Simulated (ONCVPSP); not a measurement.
# An ONCV potential for N, from input to tests

Do these settings give a usable potential? It is generated, then checked for transferability, scattering, ghosts and hardness.

Program: ONCVPSP 4.0.1.1 (patched build). Reference atom: PBEsol, scalar-relativistic, spherical and spin-unpolarised. All values are calculated.

### 1 The design

Typed settings, in words:

```
element                 : nitrogen (N, Z = 7)
type                    : optimised norm-conserving Vanderbilt (ONCV)
frozen core             : [He]
valence charge          : 5
reference configuration : 2s2 2p3
partial waves           : 2s: rc 1.06 bohr, ncon 4, nbas 7, qcut 7.4 1/bohr, 2 projectors, debl 0.5 Ha; 2p: rc 1.85 bohr, ncon 4, nbas 8, qcut 6.4 1/bohr, 2 projectors, debl 3.7 Ha; d scattering state at 0.09 Ha: rc 1.70 bohr, ncon 4, nbas 7, qcut 6.6 1/bohr, 3 projectors, debl 0.7 Ha
local potential         : polynomial inside 0.95 bohr (lpopt 5, dvloc0 0 Ha)
core correction         : Teter function, fcfact 5.75, rcfact 1.6
```

An earlier all-electron run gives the scale for the radii.

All-electron outer shells of the reference configuration (PBEsol, scalar-relativistic, ld1.x):

| shell | level (eV) | outermost node (bohr) | outermost maximum (bohr) |
| --- | --- | --- | --- |
| 1s | -383.09 | – | 0.15 |
| 2s | -18.46 | 0.32 | 1.02 |
| 2p | -7.04 | – | 0.98 |

### 2 Generation

Input file N.dat:

```
# ATOM AND REFERENCE CONFIGURATION
# atsym  z   nc   nv     iexc    psfile
  N 7.00    1    2  -116133      upf
#
#   n    l    f
    1    0    2.00
    2    0    2.00
    2    1    3.00
#
# PSEUDOPOTENTIAL AND OPTIMIZATION
# lmax
    2
#
#   l,   rc,      ep,       ncon, nbas, qcut
    0    1.06    0.00    4    7    7.40
    1    1.85    0.00    4    8    6.40
    2    1.70    0.09    4    7    6.60
#
# LOCAL POTENTIAL
# lloc, lpopt,  rc(5),   dvloc0
    4    5    0.95    0.00
#
# VANDERBILT-KLEINMAN-BYLANDER PROJECTORs
# l, nproj, debl
    0    2    0.50
    1    2    3.70
    2    3    0.70
#
# MODEL CORE CHARGE
# icmod, fcfact, rcfact
    3    5.75    1.60
#
# LOG DERIVATIVE ANALYSIS
# epsh1, epsh2, depsh
   -2.00    5.00    0.02
#
# OUTPUT GRID
# rlmax, drl
    6.00    0.01
#
# TEST CONFIGURATIONS
# ncnf
    4
# nvcnf
#   n    l    f
    2
    2    0    2.00
    2    1    2.00
#
    2
    2    0    2.00
    2    1    1.00
#
    2
    2    0    2.00
    2    1    0.00
#
    2
    2    0    0.00
    2    1    5.00
#
```

Started as:

```sh
$ oncvpsp.x < N.dat > N.out
```

The output, N.out (without the consistency checks and plot data):

```text
ONCVPSP  (Optimized Norm-Conservinng Vanderbilt PSeudopotential)
scalar-relativistic version 4.0.1.1, modified

#   n    l    f        energy (Ha)
    1    0    2.00    -1.4078261E+01
    2    0    2.00    -6.7823740E-01
    2    1    3.00    -2.5857614E-01

Reference configufation results
  iterations    23
  all-electron total energy (Ha)   -5.42417131D+01

Begin loop to  construct optimized pseudo wave functions
and semi-local pseudopoentials for all angular momenta

WARNING wellstate: negative energy specified for n= 3 l=  0
WARNING scattering state with energy  0.25000000
WARNING will be used for the first projector

   Wellstate for l =  0  n =  3
     eigenvalue =   0.2500
     asymptotic potential =   0.7500
     half-point radius =  5.1592

Calculating optimized projector #   1

 for l=   0

    Fraction of norm inside rc  0.379403
    Optimizing pswf for qcut=   7.40 a_B^-1,  ecut=  27.36 Ha
    Residual kinetic energy error=  5.95D-04 Ha

    Energy error per electron        Cutoff
         Ha          eV             Ha
         0.01000     0.27211       16.82
         0.00100     0.02721       25.47
         0.00010     0.00272       82.46
         0.00001     0.00027      107.94

Calculating optimized projector #   2

 for l=   0

    Fraction of norm inside rc  0.063812
    Optimizing pswf for qcut=   7.40 a_B^-1,  ecut=  27.36 Ha
    Residual kinetic energy error=  1.45D-04 Ha

    Energy error per electron        Cutoff
         Ha          eV             Ha
         0.01000     0.27211       10.19
         0.00100     0.02721       20.92
         0.00010     0.00272       28.60
         0.00001     0.00027       77.94

   Wellstate for l =  1  n =  5
     eigenvalue =   3.4414
     asymptotic potential =   3.9414
     half-point radius =  3.7080

Calculating optimized projector #   1

 for l=   1

    Fraction of norm inside rc  0.738701
    Optimizing pswf for qcut=   6.41 a_B^-1,  ecut=  20.52 Ha
    Residual kinetic energy error=  3.68D-05 Ha

    Energy error per electron        Cutoff
         Ha          eV             Ha
         0.01000     0.27211       12.70
         0.00100     0.02721       16.21
         0.00010     0.00272       19.34
         0.00001     0.00027       41.00

Calculating optimized projector #   2

 for l=   1

    Fraction of norm inside rc  0.163582
    Optimizing pswf for qcut=   6.41 a_B^-1,  ecut=  20.52 Ha
    Residual kinetic energy error=  1.28D-03 Ha

    Energy error per electron        Cutoff
         Ha          eV             Ha
         0.01000     0.27211       16.66
         0.00100     0.02721       21.08
         0.00010     0.00272       68.66
         0.00001     0.00027       81.71

   Wellstate for l =  2  n =  3
     eigenvalue =   0.0900
     asymptotic potential =   0.5900
     half-point radius = 21.3993

   Wellstate for l =  2  n =  4
     eigenvalue =   0.7900
     asymptotic potential =   1.2900
     half-point radius =  6.3022

   Wellstate for l =  2  n =  5
     eigenvalue =   1.4900
     asymptotic potential =   1.9900
     half-point radius =  5.8849

Calculating optimized projector #   1

 for l=   2

    Fraction of norm inside rc  0.000466
    Optimizing pswf for qcut=   6.60 a_B^-1,  ecut=  21.77 Ha
    Residual kinetic energy error=  8.94D-09 Ha

    Energy error per electron        Cutoff
         Ha          eV             Ha
         0.01000     0.27211        0.22
         0.00100     0.02721        0.50
         0.00010     0.00272        2.26
         0.00001     0.00027        6.57

Calculating optimized projector #   2

 for l=   2

    Fraction of norm inside rc  0.067595
    Optimizing pswf for qcut=   6.60 a_B^-1,  ecut=  21.77 Ha
    Residual kinetic energy error=  3.35D-06 Ha

    Energy error per electron        Cutoff
         Ha          eV             Ha
         0.01000     0.27211        4.04
         0.00100     0.02721        9.36
         0.00010     0.00272       15.22
         0.00001     0.00027       19.73

Calculating optimized projector #   3

 for l=   2

    Fraction of norm inside rc  0.111672
    Optimizing pswf for qcut=   6.60 a_B^-1,  ecut=  21.77 Ha
    Residual kinetic energy error=  1.72D-05 Ha

    Energy error per electron        Cutoff
         Ha          eV             Ha
         0.01000     0.27211        6.71
         0.00100     0.02721       12.70
         0.00010     0.00272       18.23
         0.00001     0.00027       22.66

Construct Vanderbilt / Kleinmman-Bylander projectors

B matrix Hermiticity error, ll=   0
   1   2    3.1642E-05

  Orthonormal projector coefficients  1.1020E+01  2.9335E+00

B matrix Hermiticity error, ll=   1
   1   2    5.0220E-05

  Orthonormal projector coefficients -1.9994E+00 -9.0927E-01

B matrix Hermiticity error, ll=   2
   1   2    2.4883E-07
   1   3   -8.2121E-07
   2   3    6.2079E-06

  Orthonormal projector coefficients  1.2925E+01 -1.2910E+00 -4.0687E-01

Model core correction analysis
  based on d2Exc/dn_idn_j

d2excae - all-electron derivatives

   -5.137054D-02   -4.431675D-02
   -4.431933D-02   -4.249238D-02

d2excps - pseudofunction derivatives with no core correction

   -5.116010D-02   -4.634367D-02
   -4.634524D-02   -4.351051D-02

rms 2nd derivative error    1.524268E-03

rmatch, rhocmatch    0.4748    4.5993

Teter function model core charge with specified parameters

d2excps - pseudofunction derivatives with core correction

   -4.843285D-02   -4.441917D-02
   -4.442047D-02   -4.187990D-02

rms 2nd derivative error    1.502154E-03

Pseudoatom total energy   -9.553604

Diagnostic tests using Vanderbilt-Kleinman-Bylander pseudopotentials
  1 or more projectors used as specified by nproj input data

   l    rcore       rmatch      e in        delta e   norm test  slope test

   0   1.0646476   1.0969726  -0.6782374  -0.0000097   1.0000363   1.0000900
   0   1.0646476   1.0969726   0.2500000   0.0000027   1.0001161   1.0001161

   1   1.8570265   1.9134098  -0.2585761  -0.0000014   1.0000107   1.0000166
   1   1.8570265   1.9134098   3.4414239   0.0000206   1.0000419   1.0000419

   2   1.7078368   1.7596904   0.0900000   0.0000039   1.0000225   1.0000225
   2   1.7078368   1.7596904   0.7900000   0.0000085   1.0000389   1.0000389
   2   1.7078368   1.7596904   1.4900000   0.0000116   1.0000658   1.0000658

 Testing for bound ghosts
   n   l    E NL Schr. Eq   E Basis Diag.   E Cutoff

   1   0       -0.678247       -0.651989    164.75

   2   1       -0.258578       -0.256938     87.65

 Testing for highly-localized positive-energy ghosts
       l    <radius>/rc     E Basis Diag.   E Cutoff

Test configuration 0

   n   l     f        eae           eps        diff
   1   0  2.0000  -14.07826094
   2   0  2.0000   -0.67823740   -0.67824713   -9.73D-06
   2   1  3.0000   -0.25857614   -0.25857751   -1.37D-06

    Total energies and differences
      AE_ref= -5.42417131D+01  AE_tst= -5.42417131D+01  dif=  0.00D+00
      PS_ref= -9.55360422D+00  PS_tst= -9.55360422D+00  dif= -2.13D-14
      PSP excitation error=  2.13D-14

Test configuration 1

   n   l     f        eae           eps        diff
   1   0  2.0000  -14.70031204
   2   0  2.0000   -1.18720198   -1.18586599    1.34D-03
   2   1  2.0000   -0.75697434   -0.75182894    5.15D-03

    Total energies and differences
      AE_ref= -5.42417131D+01  AE_tst= -5.37448299D+01  dif=  4.97D-01
      PS_ref= -9.55360422D+00  PS_tst= -9.05854025D+00  dif=  4.95D-01
      PSP excitation error=  1.82D-03

Test configuration 2

   n   l     f        eae           eps        diff
   1   0  2.0000  -15.51414266
   2   0  2.0000   -1.79931263   -1.78992244    9.39D-03
   2   1  1.0000   -1.37310305   -1.35004734    2.31D-02

    Total energies and differences
      AE_ref= -5.42417131D+01  AE_tst= -5.26887532D+01  dif=  1.55D+00
      PS_ref= -9.55360422D+00  PS_tst= -8.01514193D+00  dif=  1.54D+00
      PSP excitation error=  1.45D-02

Test configuration 3

   n   l     f        eae           eps        diff
   1   0  2.0000  -16.50284249
   2   0  2.0000   -2.49361961   -2.46412835    2.95D-02

    Total energies and differences
      AE_ref= -5.42417131D+01  AE_tst= -5.09657752D+01  dif=  3.28D+00
      PS_ref= -9.55360422D+00  PS_tst= -6.33244765D+00  dif=  3.22D+00
      PSP excitation error=  5.48D-02

Test configuration 4

   n   l     f        eae           eps        diff
   1   0  2.0000  -14.13506096
   2   1  5.0000   -0.28849106   -0.29129074   -2.80D-03

    Total energies and differences
      AE_ref= -5.42417131D+01  AE_tst= -5.34003274D+01  dif=  8.41D-01
      PS_ref= -9.55360422D+00  PS_tst= -8.71183836D+00  dif=  8.42D-01
      PSP excitation error= -3.80D-04
```

Wall time 4.7 s (1 thread of Neoverse-N1, shared host).

The projector energies used in the s channel were -0.678, 0.250 Ha; the program set a typed value aside.

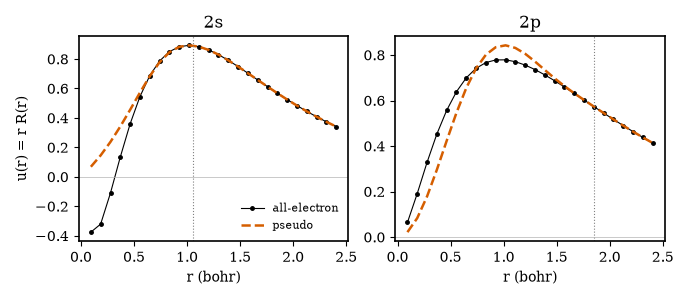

All-electron and pseudo partial waves (2s, 2p), with the matching radii dotted. The curves join 26 sampled radii.

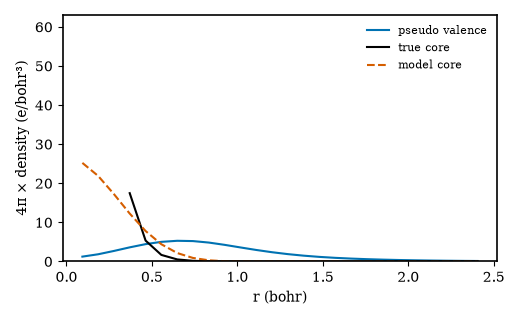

Valence density, true core and model core. The true core is left out near the nucleus, where the program caps it.

### 3 Transferability, from the output's test configurations

The tests as a table, with energies relative to 2s2 2p3.

| valence configuration | charge | ΔE all-electron (eV) | error AE − PS (meV) |
| --- | --- | --- | --- |
| 2s2 2p2 | +1 | 13.521 | +50 |
| 2s2 2p1 | +2 | 42.258 | +395 |
| 2s2 2p0 | +3 | 89.143 | +1491 |
| 2s0 2p5 | 0 | 22.895 | -10 |

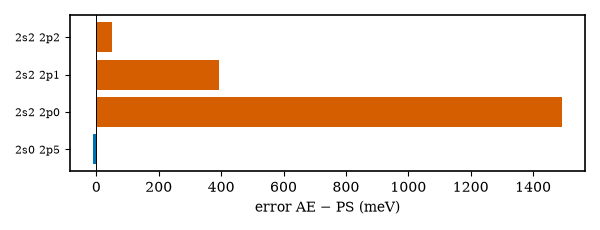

Error of the potential in each test configuration.

### 4 Does it scatter like the atom?

Taken from the files of the generation run. The phase is arctan(r·R′/R) of the radial function R, unwrapped, with energies in Ha. A pole is an energy at which the radial function vanishes at the test radius. The pseudo phase is shifted by a multiple of π to meet the all-electron one at the reference energy. Levels narrower than the energy grid can be missing from the poles. The last column is the largest difference on the grid between −0.5 and +0.5 Ha.

```tsv
channel	radius (bohr)	reference (Ha)	poles AE	poles PS	window around the reference with phases within 0.05 rad (Ha)	largest difference near zero (rad)
s	1.08	-0.68	3.69	3.68	the whole range	0.000
p	1.88	-0.26	0.21, 4.66	0.21, 4.68	the whole range	0.001
d	1.73	0.09	3.61	3.61	the whole range	0.000
```

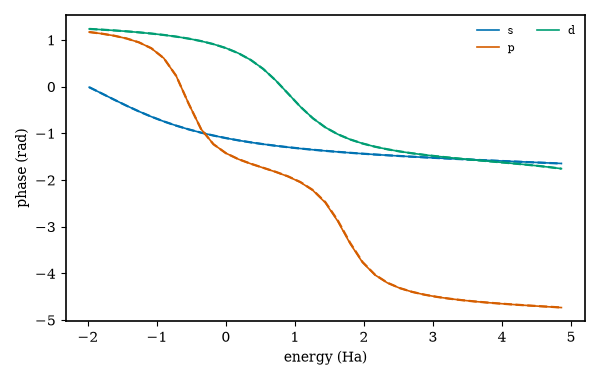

All-electron (solid) and pseudo (dashed) phases against energy.

### 5 Plane-wave cutoff and ghosts

Read off the output, the cutoffs (Ha) at which the residual kinetic energy of the hardest occupied pseudo-wave falls to 1 and 0.1 mHa per electron: 25 Ha and 82 Ha.

The program's own ghost test: no bound ghost flagged; no localised positive-energy state flagged.

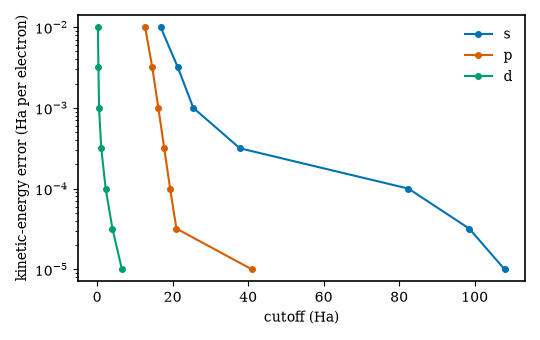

Convergence profile of the first projector's wave in each channel.

### 6 What came out

| quantity | value |
| --- | --- |
| cutoffs for 1 and 0.1 mHa per electron, occupied waves | 25 Ha and 82 Ha |
| bound ghosts | none found |
| GHOST(+) flags | none at low energy |
| largest test error (AE − PS) | +1491 meV, for 2s2 2p0 |
| largest phase difference near zero energy, channels read | 0.001 rad |
| rms error of d²Exc/dn², without and with the model core | 1.52 and 1.50 mHa |
| projector energies reset by the program | s: -0.678, 0.250 Ha |

**Reading.** The worst unpolarised test, 2s2 2p0, is off by 1491 meV on 89.1 eV; by total energies transferability rates as poor. That test lies far up in energy; among those under 40 eV, nearer to bonding, the largest error is 50 meV. The potential is of middling hardness: the looser tolerance needs 25 Ha. The tighter tolerance needs 82 Ha, and converged work needs a cutoff nearer that. At the looser tolerance the 2s wave is the slowest; 2p needs 16 Ha. The program's ghost test flags no bound state. Near zero energy the phases of the channels with partial waves agree within 0.001 rad.
